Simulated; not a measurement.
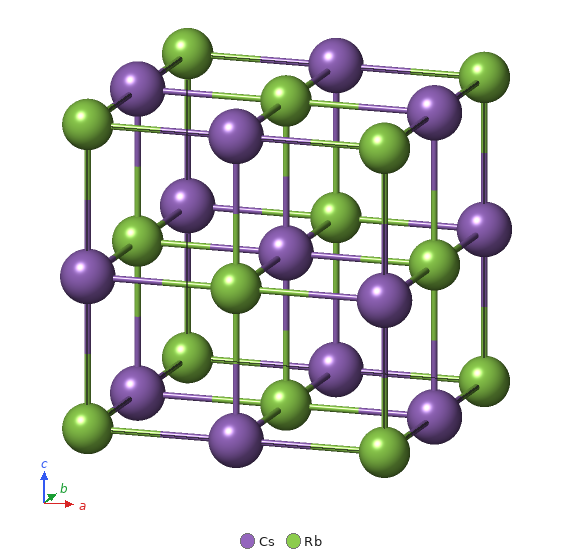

An orthographic ball-and-stick view of the structure, slightly off an axis. The lines enclose the conventional unit cell; boundary atoms appear with their images. Cell: a = 9.65 Å, b = 9.65 Å, c = 9.65 Å, α = 90.00°, β = 90.00°, γ = 90.00°.

Starting structure: a random cell made by a generator, so it need not be a real form of the compound. Earlier steps of the study may have refined or changed the cell and positions. It was run through an electronic-structure code as a DFT input.

> Describe the crystal.

Formula: CsRb. Space group Fm-3m (No. 225), lattice face-centred cubic. This arrangement goes by the name rock salt (NaCl type). There are 8 atoms in the cell: 4 Cs, 4 Rb. Each Cs is bonded to six Rb in an octahedral arrangement at about 4.8 Å. The neighbours of Rb are six Cs in an octahedral arrangement at about 4.8 Å. The bonds build a three-dimensional framework.

The numbers come from an electronic-structure code, DFT PBE, scalar-relativistic, plane waves, PAW, using a 420 eV plane-wave basis, k-points about 0.11 Å⁻¹ apart, Gaussian smearing of 0.1 eV, no spin polarisation.

> Metal or not?

A metal: bands cross the Fermi level.

> Predict the Bader charges.

Cs +0.19 e; Rb -0.19 e.

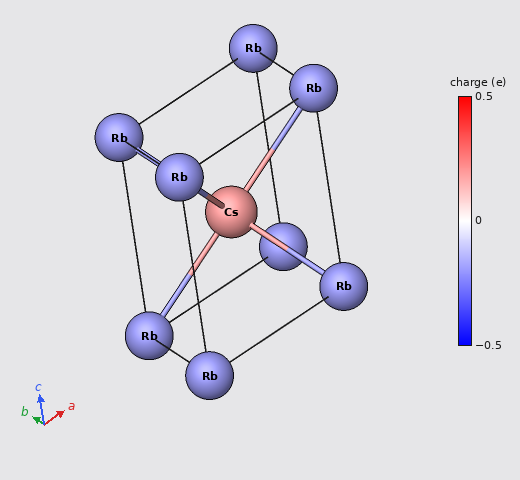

The atoms coloured by those charges. The run's cell of 2 atoms is drawn, so axes and origin can differ from the first picture.

> Is the structure relaxed at this level of theory?

Yes. All forces vanish to within 0.01 eV/Å. The pressure is 0.0 GPa, close to zero.

Time and hardware: the PBE single point behind this (2 atoms in its input) took 42 s on one thread of Intel Xeon at 2.7 GHz, with a peak memory of 0.55 GiB. The command was `dft run input.yaml --threads 1 --pin off --max-ram 2560MiB --backend cpu --events-out ev --progress --plain --runs-dir out`. The host was shared, and the program was a development build.
